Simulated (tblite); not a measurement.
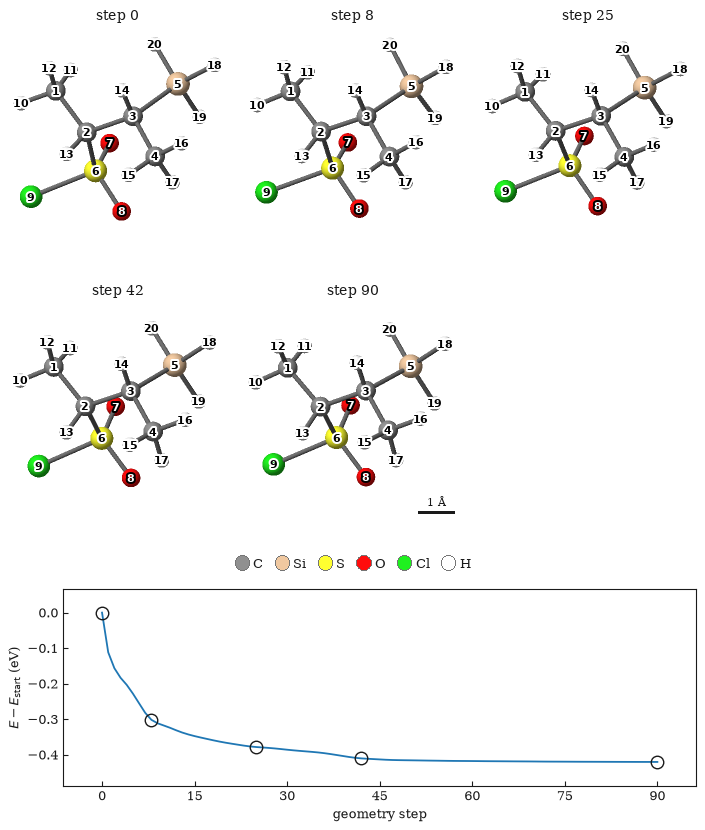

Frames of a relaxation of C4H11ClO2SSi, marked on the history of the run. A ball-and-stick model, seen at a tilt.

All numbers below come from GFN2-xTB geometry optimisation, gas phase in tblite 0.8.0. 

What happens along the run?

Answer. The atom that moves furthest after the best rigid fit is O7 (0.43 Å). Largest moves by element: O 0.43 Å, H 0.41 Å, Cl 0.31 Å, S 0.29 Å, Si 0.28 Å, C 0.14 Å. Near-neighbour distances that change, for instance: Si5–S6 3.588 → 3.067 Å, C2–C3 1.578 → 1.515 Å, Si5–H20 1.486 → 1.460 Å, Si5–H19 1.478 → 1.454 Å. Bond angles that change, for instance: C3–C2–S6 115.0° → 106.4°, C3–Si5–H18 108.8° → 101.9°, C1–C2–S6 111.3° → 106.2°. After 90 geometry steps the energy has fallen by 0.420 eV. From step 0 to 8: Cl9 moves most (0.18 Å), energy −0.302 eV. From step 8 to 25: O7 moves most (0.22 Å), energy −0.077 eV. From step 25 to 42: H15 moves most (0.21 Å), energy −0.032 eV. From step 42 to 90: H12 moves most (0.18 Å), energy −0.010 eV.

| step | E − E(0), eV |
| --- | --- |
| 0 | 0.0000 |
| 1 | -0.1116 |
| 2 | -0.1564 |
| 3 | -0.1834 |
| 4 | -0.2033 |
| 5 | -0.2279 |
| 6 | -0.2551 |
| 7 | -0.2822 |
| 8 | -0.3017 |
| 9 | -0.3114 |
| 10 | -0.3177 |
| 14 | -0.3429 |
| 18 | -0.3592 |
| 23 | -0.3743 |
| 27 | -0.3808 |
| 31 | -0.3876 |
| 35 | -0.3935 |
| 39 | -0.4035 |
| 44 | -0.4122 |
| 48 | -0.4152 |
| 52 | -0.4162 |
| 56 | -0.4172 |
| 61 | -0.4179 |
| 65 | -0.4184 |
| 69 | -0.4189 |
| 73 | -0.4194 |
| 77 | -0.4197 |
| 82 | -0.4200 |
| 86 | -0.4202 |
| 90 | -0.4203 |
